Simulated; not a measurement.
**C$_{13}$H$_{14}$Hf: geometry relaxation (part 2 of 2)**

C$_{13}$H$_{14}$Hf (Hf(C7H7)(C5H4Me)); RKS PBE-D4/def2-SVP. The geometry: GFN2-xTB start.

**Trajectory as extended XYZ, continued**
```
28
Properties=species:S:1:pos:R:3:forces:R:3 step=2 energy=-14990.84989
Hf    0.0425    0.3595    0.2086    0.0095   0.0647   0.4327
C    -1.3781   -0.5240    1.8427   -0.1771  -0.1066  -0.0167
C    -0.1799   -1.3109    1.8273   -0.0257  -0.2077  -0.0120
C     1.1821   -0.8641    1.8440    0.1404  -0.1495  -0.0199
C     1.6819    0.4784    1.8744    0.2231   0.0079  -0.0274
C     0.9439    1.7064    1.8924    0.0994   0.1944  -0.0013
C    -0.4774    1.8952    1.8919   -0.0436   0.2093  -0.0012
C    -1.5103    0.9023    1.8733   -0.2092   0.0633  -0.0255
H    -2.3166   -1.0856    1.7397   -0.0425  -0.0268  -0.0101
H    -0.3237   -2.3941    1.7138   -0.0063  -0.0462  -0.0104
H     1.9416   -1.6511    1.7411    0.0339  -0.0369  -0.0094
H     2.7724    0.5810    1.7861    0.0411   0.0043  -0.0006
H     1.5450    2.6231    1.8197    0.0244   0.0387  -0.0003
H    -0.8183    2.9368    1.8189   -0.0146   0.0469  -0.0006
H    -2.5361    1.2858    1.7850   -0.0433   0.0167  -0.0021
C    -0.1002   -0.8465   -1.9627   -0.0402  -0.3547   0.0129
C    -0.2799   -2.3396   -2.0073    0.0279   0.2379  -0.0617
C    -1.1399    0.1336   -1.9568   -0.2545  -0.0426  -0.0569
C    -0.5427    1.4296   -1.9566   -0.1377   0.2258  -0.0158
C     0.8708    1.2592   -1.9552    0.1868   0.1871  -0.0124
C     1.1428   -0.1415   -1.9543    0.2383  -0.1055  -0.0548
H     0.5519   -2.8591   -1.5037    0.1192  -0.1069   0.0639
H    -0.3126   -2.6931   -3.0555   -0.0102  -0.0903  -0.1268
H    -1.2206   -2.6448   -1.5204   -0.1415  -0.0752   0.0618
H    -2.2163   -0.0801   -1.9500   -0.0280  -0.0072  -0.0301
H    -1.0772    2.3867   -1.9473   -0.0251   0.0388  -0.0224
H     1.6174    2.0618   -1.9440    0.0336   0.0315  -0.0231
H     2.1376   -0.6051   -1.9452    0.0221  -0.0115  -0.0297
28
Properties=species:S:1:pos:R:3:forces:R:3 step=3 energy=-14990.86984
Hf    0.0441    0.3728    0.2342    0.0019   0.0117   0.0614
C    -1.3840   -0.5200    1.8526   -0.0148  -0.0080  -0.0130
C    -0.1799   -1.3104    1.8365   -0.0018  -0.0163  -0.0204
C     1.1886   -0.8617    1.8535    0.0112  -0.0121  -0.0130
C     1.6910    0.4871    1.8881    0.0226  -0.0026  -0.0064
C     0.9491    1.7210    1.9132    0.0002   0.0195   0.0006
C    -0.4787    1.9106    1.9128    0.0049   0.0187   0.0005
C    -1.5170    0.9131    1.8873   -0.0218   0.0023  -0.0065
H    -2.3229   -1.0818    1.7389    0.0068   0.0042  -0.0001
H    -0.3238   -2.3938    1.7110    0.0010   0.0081  -0.0008
H     1.9485   -1.6491    1.7402   -0.0055   0.0060  -0.0003
H     2.7824    0.5901    1.7970   -0.0085   0.0008  -0.0004
H     1.5507    2.6391    1.8414   -0.0030  -0.0047   0.0005
H    -0.8198    2.9538    1.8405    0.0016  -0.0050   0.0005
H    -2.5436    1.2974    1.7954    0.0077  -0.0010  -0.0001
C    -0.1017   -0.8596   -1.9548   -0.0084  -0.0818  -0.0327
C    -0.2814   -2.3525   -2.0300    0.0109   0.0908   0.0182
C    -1.1441    0.1252   -1.9547   -0.0480  -0.0013   0.0010
C    -0.5457    1.4262   -1.9540   -0.0379   0.0253  -0.0281
C     0.8727    1.2552   -1.9523    0.0429   0.0166  -0.0288
C     1.1448   -0.1506   -1.9519    0.0455  -0.0140   0.0025
H     0.5517   -2.8868   -1.5334    0.0078  -0.0180   0.0011
H    -0.3135   -2.6940   -3.0866   -0.0008  -0.0037  -0.0112
H    -1.2262   -2.6716   -1.5487   -0.0119  -0.0159   0.0017
H    -2.2217   -0.0885   -1.9742    0.0200   0.0037   0.0221
H    -1.0816    2.3844   -1.9683    0.0052  -0.0167   0.0148
H     1.6210    2.0587   -1.9650   -0.0091  -0.0152   0.0148
H     2.1408   -0.6143   -1.9688   -0.0186   0.0088   0.0221
28
Properties=species:S:1:pos:R:3:forces:R:3 step=4 energy=-14990.87072
Hf    0.0450    0.3800    0.2352    0.0003   0.0031  -0.0127
C    -1.3845   -0.5182    1.8460    0.0067   0.0055  -0.0040
C    -0.1798   -1.3090    1.8270    0.0013   0.0091  -0.0086
C     1.1895   -0.8601    1.8467   -0.0052   0.0070  -0.0040
C     1.6922    0.4893    1.8869   -0.0074  -0.0033   0.0010
C     0.9497    1.7239    1.9168   -0.0078  -0.0059   0.0043
C    -0.4786    1.9135    1.9165    0.0060  -0.0075   0.0043
C    -1.5176    0.9156    1.8862    0.0061  -0.0053   0.0011
H    -2.3233   -1.0794    1.7289    0.0033   0.0022  -0.0010
H    -0.3236   -2.3917    1.6965    0.0005   0.0044  -0.0015
H     1.9492   -1.6470    1.7300   -0.0025   0.0030  -0.0010
H     2.7833    0.5928    1.7955   -0.0026   0.0008   0.0005
H     1.5512    2.6420    1.8477   -0.0009  -0.0020   0.0013
H    -0.8196    2.9569    1.8470    0.0004  -0.0023   0.0013
H    -2.5439    1.3003    1.7943    0.0029   0.0001   0.0005
C    -0.1021   -0.8631   -1.9549   -0.0013  -0.0137   0.0360
C    -0.2816   -2.3544   -2.0303    0.0029   0.0241   0.0164
C    -1.1452    0.1221   -1.9510    0.0043  -0.0023  -0.0155
C    -0.5466    1.4234   -1.9581    0.0069  -0.0056   0.0172
C     0.8730    1.2523   -1.9565   -0.0080  -0.0033   0.0180
C     1.1453   -0.1540   -1.9481   -0.0051  -0.0014  -0.0153
H     0.5519   -2.8913   -1.5357   -0.0047  -0.0014  -0.0048
H    -0.3143   -2.6949   -3.0879   -0.0003   0.0015   0.0031
H    -1.2266   -2.6761   -1.5497    0.0044  -0.0027  -0.0041
H    -2.2226   -0.0918   -1.9555    0.0067   0.0005  -0.0105
H    -1.0827    2.3812   -1.9635    0.0002  -0.0033  -0.0058
H     1.6213    2.0553   -1.9603   -0.0009  -0.0032  -0.0056
H     2.1410   -0.6176   -1.9499   -0.0060   0.0022  -0.0106
28
Properties=species:S:1:pos:R:3:forces:R:3 step=5 energy=-14990.87165
Hf    0.0472    0.3976    0.2329    0.0012   0.0119   0.0103
C    -1.3843   -0.5168    1.8304    0.0031  -0.0068  -0.0049
C    -0.1797   -1.3072    1.8027    0.0019   0.0126  -0.0075
C     1.1895   -0.8587    1.8310   -0.0049  -0.0057  -0.0049
C     1.6918    0.4898    1.8893    0.0020   0.0021  -0.0009
C     0.9494    1.7237    1.9337   -0.0046  -0.0019  -0.0036
C    -0.4785    1.9133    1.9335    0.0039  -0.0034  -0.0038
C    -1.5172    0.9160    1.8888   -0.0011   0.0027  -0.0007
H    -2.3224   -1.0768    1.7034   -0.0019   0.0030   0.0002
H    -0.3231   -2.3871    1.6528   -0.0015  -0.0105   0.0052
H     1.9489   -1.6441    1.7040    0.0025   0.0023   0.0003
H     2.7830    0.5948    1.8008   -0.0010  -0.0004   0.0011
H     1.5511    2.6425    1.8756   -0.0008  -0.0014   0.0046
H    -0.8195    2.9573    1.8751    0.0004  -0.0015   0.0047
H    -2.5432    1.3022    1.8002    0.0010  -0.0008   0.0011
C    -0.1023   -0.8663   -1.9430    0.0025   0.0193   0.0124
C    -0.2820   -2.3573   -2.0083    0.0020   0.0118  -0.0112
C    -1.1453    0.1194   -1.9505    0.0153  -0.0107   0.0096
C    -0.5466    1.4205   -1.9661   -0.0240  -0.0030  -0.0068
C     0.8724    1.2495   -1.9643    0.0225  -0.0090  -0.0064
C     1.1450   -0.1565   -1.9475   -0.0178  -0.0070   0.0091
H     0.5524   -2.8945   -1.5157   -0.0004   0.0098   0.0037
H    -0.3165   -2.6982   -3.0652   -0.0029  -0.0219  -0.0107
H    -1.2263   -2.6793   -1.5268    0.0029   0.0092   0.0041
H    -2.2223   -0.0947   -1.9558   -0.0030   0.0009  -0.0014
H    -1.0825    2.3782   -1.9822   -0.0027  -0.0003  -0.0012
H     1.6204    2.0526   -1.9787    0.0026  -0.0010  -0.0012
H     2.1405   -0.6201   -1.9502    0.0028  -0.0001  -0.0013
28
Properties=species:S:1:pos:R:3:forces:R:3 step=6 energy=-14990.87234
Hf    0.0499    0.4198    0.2298   -0.0005  -0.0040   0.0104
C    -1.3842   -0.5160    1.8106    0.0028  -0.0044  -0.0017
C    -0.1796   -1.3060    1.7731    0.0011   0.0082   0.0001
C     1.1895   -0.8580    1.8109   -0.0037  -0.0032  -0.0017
C     1.6915    0.4896    1.8907    0.0035   0.0032   0.0003
C     0.9491    1.7226    1.9527    0.0041   0.0007  -0.0016
C    -0.4785    1.9122    1.9526   -0.0038   0.0012  -0.0019
C    -1.5171    0.9158    1.8906   -0.0024   0.0043   0.0004
H    -2.3220   -1.0742    1.6741   -0.0022   0.0047  -0.0020
H    -0.3228   -2.3839    1.6085   -0.0004  -0.0020  -0.0006
H     1.9490   -1.6416    1.6743    0.0031   0.0040  -0.0019
H     2.7829    0.5961    1.8071    0.0002  -0.0015  -0.0004
H     1.5510    2.6423    1.9115   -0.0026  -0.0052   0.0028
H    -0.8194    2.9572    1.9113    0.0011  -0.0056   0.0029
H    -2.5428    1.3036    1.8070   -0.0007  -0.0015  -0.0004
C    -0.1025   -0.8683   -1.9318    0.0030   0.0262  -0.0002
C    -0.2821   -2.3592   -1.9845   -0.0003  -0.0060  -0.0204
C    -1.1455    0.1170   -1.9488    0.0127  -0.0097   0.0048
C    -0.5470    1.4177   -1.9790   -0.0244   0.0018  -0.0076
C     0.8722    1.2468   -1.9772    0.0241  -0.0045  -0.0082
C     1.1447   -0.1588   -1.9459   -0.0148  -0.0063   0.0050
H     0.5535   -2.8924   -1.4900    0.0030   0.0088   0.0074
H    -0.3197   -2.7091   -3.0385   -0.0022  -0.0170  -0.0044
H    -1.2250   -2.6775   -1.4979   -0.0004   0.0092   0.0074
H    -2.2223   -0.0975   -1.9528   -0.0056   0.0013   0.0033
H    -1.0831    2.3751   -2.0072   -0.0015  -0.0010   0.0026
H     1.6203    2.0496   -2.0037    0.0013  -0.0013   0.0024
H     2.1400   -0.6226   -1.9473    0.0053  -0.0006   0.0035
28
Properties=species:S:1:pos:R:3:forces:R:3 step=7 energy=-14990.87266
Hf    0.0525    0.4397    0.2258   -0.0006  -0.0042   0.0078
C    -1.3844   -0.5159    1.7903    0.0022   0.0013  -0.0025
C    -0.1796   -1.3054    1.7437    0.0001   0.0011   0.0012
C     1.1895   -0.8579    1.7904   -0.0015   0.0019  -0.0025
C     1.6914    0.4885    1.8910   -0.0009   0.0008  -0.0026
C     0.9487    1.7203    1.9702    0.0084  -0.0011  -0.0015
C    -0.4787    1.9100    1.9702   -0.0083   0.0009  -0.0016
C    -1.5173    0.9148    1.8911    0.0011   0.0008  -0.0026
H    -2.3219   -1.0717    1.6420   -0.0001   0.0051   0.0006
H    -0.3225   -2.3809    1.5618    0.0012   0.0094   0.0005
H     1.9494   -1.6392    1.6421    0.0013   0.0049   0.0007
H     2.7830    0.5964    1.8109    0.0006  -0.0021   0.0002
H     1.5507    2.6408    1.9458   -0.0043  -0.0090  -0.0001
H    -0.8195    2.9556    1.9457    0.0019  -0.0099  -0.0002
H    -2.5428    1.3040    1.8111   -0.0012  -0.0020   0.0001
C    -0.1025   -0.8691   -1.9234    0.0010   0.0154  -0.0083
C    -0.2822   -2.3604   -1.9585   -0.0024  -0.0164  -0.0206
C    -1.1456    0.1156   -1.9488    0.0046  -0.0007   0.0071
C    -0.5475    1.4161   -1.9918   -0.0106   0.0003  -0.0016
C     0.8723    1.2452   -1.9902    0.0105  -0.0024  -0.0008
C     1.1445   -0.1602   -1.9460   -0.0041   0.0013   0.0066
H     0.5551   -2.8859   -1.4587    0.0025   0.0040   0.0040
H    -0.3235   -2.7261   -3.0075   -0.0002  -0.0020   0.0089
H    -1.2231   -2.6715   -1.4635   -0.0006   0.0048   0.0037
H    -2.2224   -0.0991   -1.9485   -0.0031   0.0018   0.0017
H    -1.0840    2.3732   -2.0277    0.0006  -0.0023   0.0002
H     1.6207    2.0475   -2.0245   -0.0012  -0.0020   0.0002
H     2.1397   -0.6242   -1.9432    0.0031   0.0004   0.0016
```

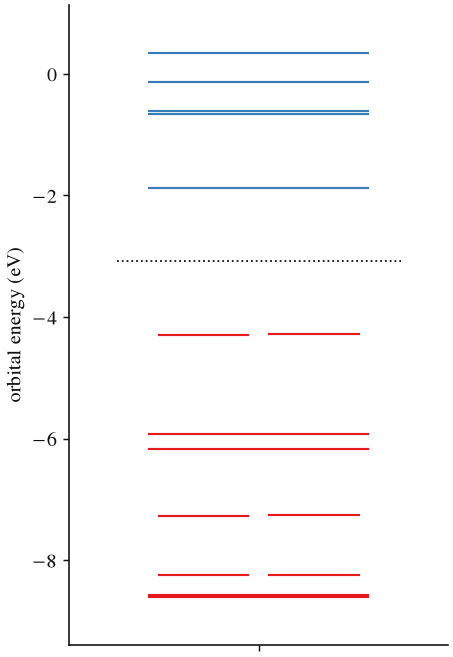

Fig. 1: Orbital energies near the frontier; the dotted line parts filled from empty levels, and levels within 0.02 eV of each other stand side by side. Highest filled −4.28 eV, lowest empty −1.89 eV, 2.39 eV apart.

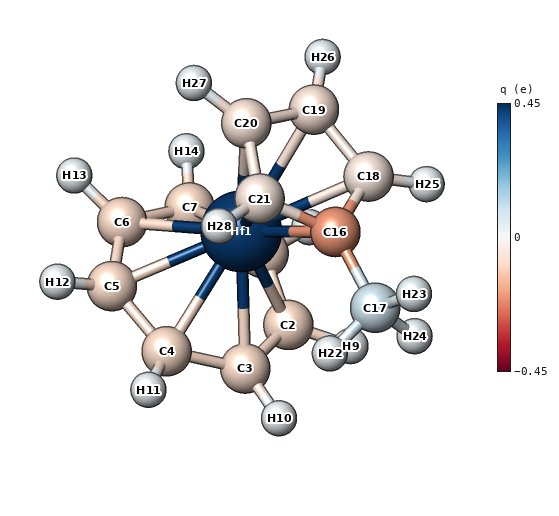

Fig. 2: Mulliken charges, as the colour of each atom (ball-and-stick view, seen at a tilt; atoms are numbered from 1 in the order of the input; Mulliken charges depend strongly on the basis). By element: Hf +0.43, C −0.19 to +0.09 and H +0.02 to +0.04 e.

**Key numbers**

| quantity | value |
| --- | --- |
| outcome | converged |
| total energy | −14990.8727 eV |
| mean-field energy | −14989.9641 eV |
| dispersion energy | −0.9086 eV |
| HOMO | −4.28 eV |
| LUMO | −1.89 eV |
| largest force (length of the vector) at the end | 0.026 eV/Å |
| dipole moment | 2.19 D |
| wall time | 49 s (CPU time 3.1 min) |
| peak memory | 0.64 GiB |

Hardware used: 4 threads of Arm Neoverse V1. The host was shared with other jobs. The program was a development build.
